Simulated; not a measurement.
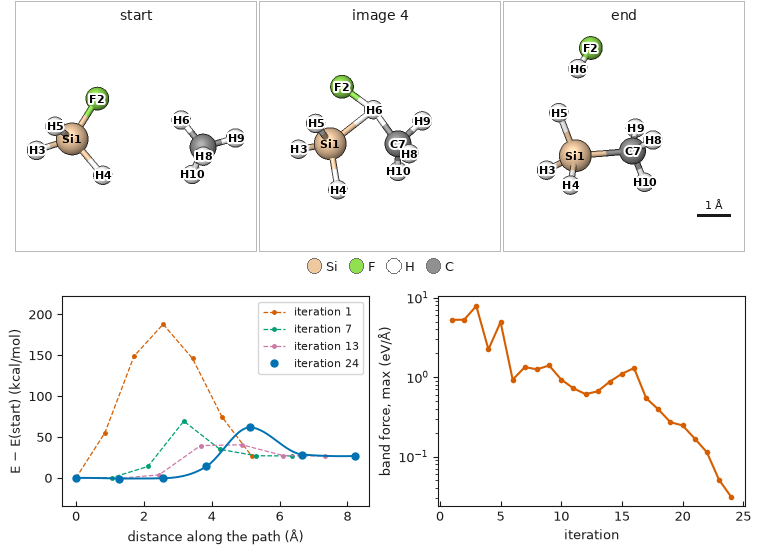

A nudged-elastic-band calculation for CH7FSi, made up of SiH3F and CH4. Images are numbered from 0 (start) to 6 (end). The plot follows the band through its iterations. A ball-and-stick model, seen at a tilt.

Theory: RKS PBE0-D4/def2-SVP. Set-up: 5 movable images; climbing image.

Question: Did the band converge, and can the barrier be trusted?

Answer: The run is converged, with reservations. The band converged in 24 iterations. The largest component of the band force went from 5.3 to 0.031 eV/Å. The climbing image converged on the top of the path. The largest force component is 0.96 eV/Å at the start and 0.29 eV/Å at the end; unless such forces sit on atoms held in place, that end is no minimum, and the barrier measured from it can be far off. The first iteration put the highest image at 188.1 kcal/mol. Forward barrier 61.8 kcal/mol, backward barrier 34.9 kcal/mol, with image 4 at the top; the reaction energy is +26.9 kcal/mol. Image 1 lies below both ends, at −0.7 kcal/mol, so an end isn't at the bottom of its valley.

Limits of the set-up: the start holds two separate molecules, 2.7 Å apart at their closest, whose relative position is a soft coordinate.

The run took 4.7 min on 2 threads of Intel Xeon Platinum 8259CL @ 2.50GHz (shared host).
